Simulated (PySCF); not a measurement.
# B3LYP/STO-6G run of CCl2 (SMILES Cl[C]Cl)

What is the vertical singlet–triplet gap of CCl2 at B3LYP/STO-6G? 

The calculation is run with PySCF 2.14.0.

27 further runs of the same task are left out: 11 that didn't finish, 16 set aside as unsound or not needed.

### 1 Starting point

CCl2: 3 atoms, total charge 0, spin state singlet. SMILES: `Cl[C]Cl`. Geometry: relaxed at PBE0-D4/def2-TZVP.

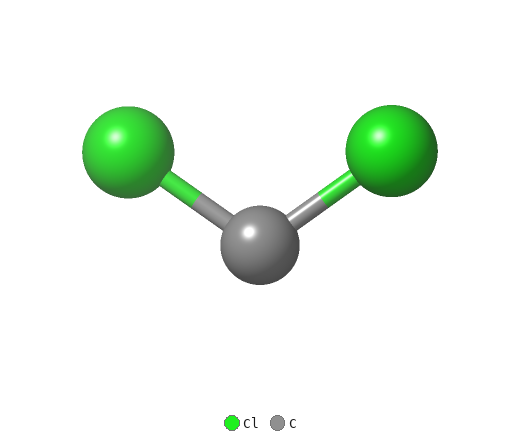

The structure, seen from a chosen angle (chlorine green, carbon grey).

### 2 A single-point energy at B3LYP/STO-6G

job.py

```python
# Cl[C]Cl
from pyscf import gto, dft

mol = gto.M(
    atom='Cl 1.236700 -0.329300 0.644300; C -0.231600 -0.585100 -0.189800; Cl -1.005100 0.914500 -0.454500',
    max_memory=1860,
    basis='sto-6g',
    spin=0,
    verbose=3,
)

mf = dft.RKS(mol)
mf.xc = 'b3lyp'
mf.grids.level = 5
mf.conv_tol = 1e-10
mf.kernel()
if not mf.converged:
    mf = mf.newton().run(mf.mo_coeff, mf.mo_occ)

energy = mf.e_tot
print('Final energy', energy)
```

On the command line:

```bash
$ OMP_NUM_THREADS=1 python job.py
```

The program printed:

```text
converged SCF energy = -955.094488870908
Final energy -955.094488870908
```

It took 3.6 s on 1 thread of AMD EPYC 7R43 (Zen 3), shared host; peak memory 0.2 GiB.

### 3 The triplet at the same level

start.xyz

```xyz
3

Cl     1.236700    -0.329300     0.644300
C     -0.231600    -0.585100    -0.189800
Cl    -1.005100     0.914500    -0.454500
```

calc.py

```python
from pyscf import gto, dft

mol = gto.M(
    atom='start.xyz',
    basis='sto-6g',
    verbose=3,
    charge=0,
    max_memory=1860,
    spin=2,
)

mf = dft.UKS(mol)
mf.xc = 'b3lyp'
mf.conv_tol = 1e-10
mf.grids.level = 5
mf.kernel()
if not mf.converged:
    mf = mf.newton().run(mf.mo_coeff, mf.mo_occ)

etot = mf.e_tot
print(f'total energy: {etot:.8f} hartree')
```

On the command line:

```bash
$ OMP_NUM_THREADS=1 python calc.py
```

The program printed:

```text
WARN: HOMO -0.0972915136306311 >= LUMO -0.245142316405295

converged SCF energy = -955.065209585393  <S^2> = 2.003347  2S+1 = 3.0022305
total energy: -955.06520959 hartree
```

It took 6 s on 1 thread of AMD EPYC 7R43 (Zen 3), shared host; peak memory 0.22 GiB.

### 4 Results

Level: B3LYP/STO-6G.

| quantity | value |
| --- | --- |
| singlet: total energy | -955.09449 Eh |
| singlet: dipole moment | 0.53 D |
| singlet: HOMO energy | -5.32 eV |
| singlet: LUMO energy | -1.44 eV |
| singlet: HOMO–LUMO gap | 3.88 eV |
| triplet: total energy | -955.06521 Eh |
| triplet: dipole moment | 0.64 D |
| triplet: HOMO energy (highest over α and β) | -4.57 eV |
| triplet: LUMO energy (lowest over α and β) | -2.43 eV |
| triplet: ⟨S²⟩ | 2.003 |
| vertical energy of the triplet above the singlet | 0.797 eV |

In words: At this shape the triplet lies 0.80 eV (18.4 kcal/mol) above the singlet. In a minimal basis such a difference can be off by several eV, whatever the method.
